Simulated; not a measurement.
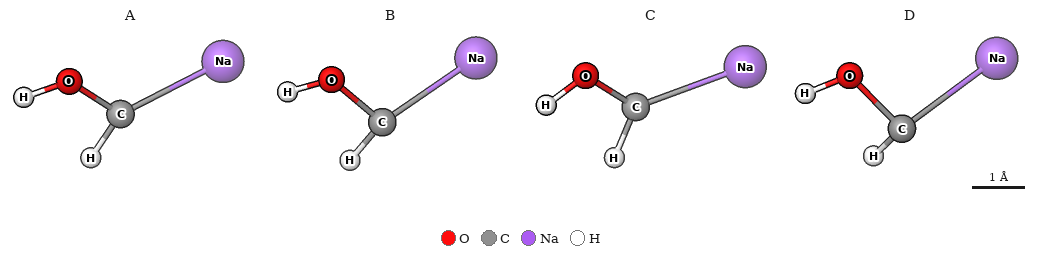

4 geometries from one relaxation of CH2NaO (charge −1), in shuffled order. A ball-and-stick model, seen at a tilt.

The run was meant to prepare an end point of a later path (hydrogen shift) calculation, from a guessed geometry; whether the relaxed structure still is that end point isn't judged here.

All numbers below come from an electronic-structure code, UKS PBE0-D4/def2-SVP. Set-up: collinear spin; force threshold 0.02 eV/Å; at most 50 steps.

**Order the frames from highest to lowest energy.**

D, B, A, C. They are steps 0, 2, 3, 9, at +0.345 eV, +0.108 eV, +0.074 eV relative to the last. The atom that moves furthest after the best rigid fit is the C atom (0.60 Å). By element the largest moves are C 0.60 Å, H 0.31 Å, Na 0.25 Å, O 0.10 Å. Some distances before and after: C–Na 2.564 → 2.359 Å, C–O 1.525 → 1.410 Å, C–H 1.177 → 1.127 Å. Among the angles between lasting bonds that change: O–C–Na 104.4° → 129.2°, Na–C–H 104.7° → 123.5°, O–C–H 102.6° → 107.3°. After 8 accepted moves (9 points after the start) the energy has fallen by 0.345 eV. Largest force component: 1.5 eV/Å at the start, 0.013 eV/Å at the end. The line search rejected the trial step at point 4 of the run, counted from 0. Cost: 29 s on 1 thread of Intel(R) Xeon(R) CPU @ 2.60GHz (Ice Lake) (shared host), peak memory 0.16 GiB.

Limits of the set-up: the basis has no diffuse functions, which an anion needs.
